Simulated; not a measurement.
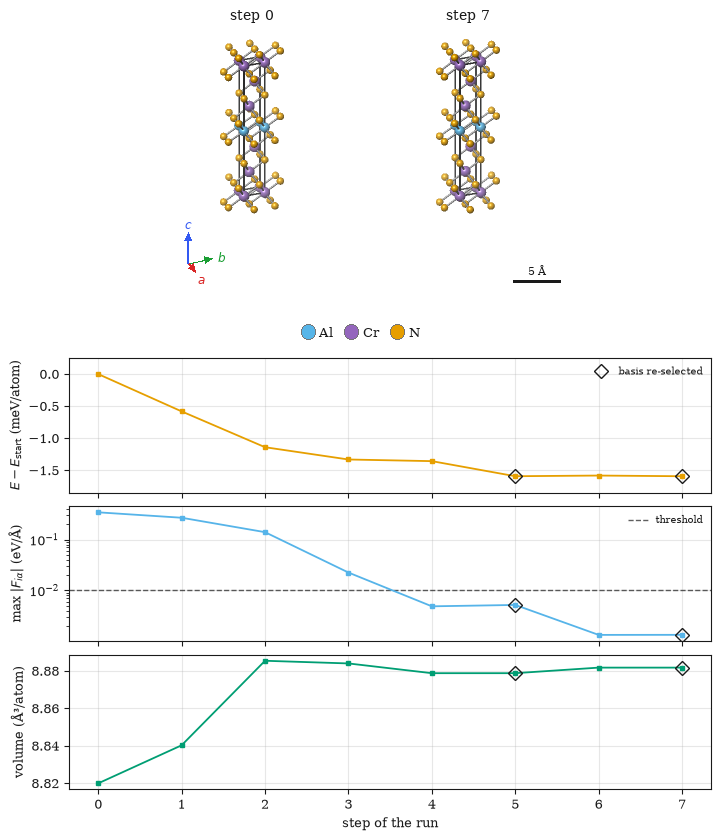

First and last geometry of a relaxation of a crystal of AlCr$_{5}$N$_{6}$ (a generated structure, set up in P-3m1), with the history of the run. A ball-and-stick model of the cell of the calculation, seen slightly off an axis.

These are results of DFT PBE, scalar-relativistic, plane waves, PAW, not measurements.

The input:
```yaml
crystal:
  lattice:
    - [2.9261968269, 0.0, 0.0]
    - [-1.4630984134, 2.5341607885, 0.0]
    - [0.0, 0.0, 14.2728782125]
  atoms:
    - { symbol: Al, position: [0.0, 0.0, 0.5] }
    - { symbol: Cr, position: [0.3333333333, 0.6666666667, 0.8367549076], spin: 2.28 }
    - { symbol: Cr, position: [0.6666666667, 0.3333333333, 0.6681720506], spin: 2.28 }
    - { symbol: Cr, position: [0.3333333333, 0.6666666667, 0.3318279494], spin: 2.28 }
    - { symbol: Cr, position: [0.6666666667, 0.3333333333, 0.1632450924], spin: 2.28 }
    - { symbol: Cr, position: [0.0, 0.0, 0.0], spin: 2.28 }
    - { symbol: "N", position: [0.0, 0.0, 0.7493242347] }
    - { symbol: "N", position: [0.3333333333, 0.6666666667, 0.5800331188] }
    - { symbol: "N", position: [0.6666666667, 0.3333333333, 0.4199668812] }
    - { symbol: "N", position: [0.0, 0.0, 0.2506757653] }
    - { symbol: "N", position: [0.3333333333, 0.6666666667, 0.0835012211] }
    - { symbol: "N", position: [0.6666666667, 0.3333333333, 0.9164987789] }
basis:
  ecutwfc: 420
kpoints:
  mp_grid: { grid: [12, 12, 4] }
hamiltonian:
  xc: pbe
scf:
  occupations: { method: gaussian, width: 0.1 }
output:
  forces: true
  stress: true
  eigenvalues: true
  populations: true
magnetization:
  spin_polarized: true
relax:
  adjacent_minimum: "off"
  f_tol: 0.01
  max_steps: 80
  cell: { stress_tol: 0.05 }
```

Command:
```bash
dft run input.yaml --threads 1 --pin off --max-ram 2560MiB --backend cpu --events-out ev --progress --plain --runs-dir out
```

### Read the history and describe the run.

It converged. Over 5 accepted moves (7 points after the start) the energy falls by 1.6 meV per atom. The largest force component goes from 0.34 to 0.0013 eV/Å. Pressure: 1.13 GPa at the start and −0.02 GPa at the end. The SCF was repeated twice at an unchanged geometry on a basis and grid sized afresh for the cell, which shifted the energy by 0.2 meV per atom at most. The largest moves relative to the cell, 0.048 Å, are those of Cr2 and Cr5. Cr5 goes along +c. Largest moves by element: Cr 0.048 Å, N 0.010 Å. Al stays in place. The drawn cell changes as follows: a = b 2.926 → 2.928 Å (+0.1 %), c 14.273 → 14.353 Å (+0.6 %); the volume changes by +0.7 %. Among the contacts that change: Cr2–N12 2.037 → 2.066 Å, Cr2–N7 2.100 → 2.083 Å, Cr3–N7 2.048 → 2.057 Å, Cr6–N11 2.068 → 2.075 Å. The space group stays P-3m1 (No. 164). The run may lie on a higher electronic state than the lowest, so the end point isn't shown to be the ground-state structure. Cost: 27 min on 1 thread of Intel(R) Xeon(R) Processor @ 2.50GHz (Skylake/Cascade Lake), with other jobs on the host, peak memory 0.98 GiB.
